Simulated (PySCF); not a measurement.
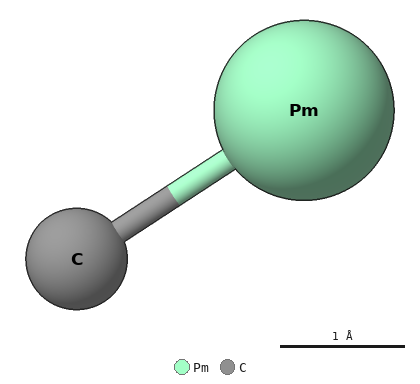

A diatomic species, drawn at its PBE/x2c-SVPall (UKS) bond length. The species is neutral and a spin quartet. Singly occupied orbitals: π↓ δ↑↑ φ↑ σ↑. Program: PySCF 2.14.0; spin-free X2C-1e, Gaussian nucleus.

Give the equilibrium distance, the harmonic wavenumber and the dissociation energy to ground-configuration atoms with PBE/x2c-SVPall (UKS); PBE0/x2c-SVPall (UKS); PBEsol/x2c-SVPall (UKS); r2SCAN/x2c-SVPall (UKS); r2SCANh/x2c-SVPall (UKS).

The species is CPm.

```tsv
level	r_e (Å)	ω_e (cm⁻¹)	D_e (eV)
PBE/x2c-SVPall (UKS)	2.215	386	3.11
PBE0/x2c-SVPall (UKS)	2.394	386	2.74
PBEsol/x2c-SVPall (UKS)	2.189	403	3.35
r2SCAN/x2c-SVPall (UKS)	2.224	348	3.26
r2SCANh/x2c-SVPall (UKS)	2.307	267	3.07
```

The determinant isn't a pure spin state (⟨S²⟩ up to 6.65).
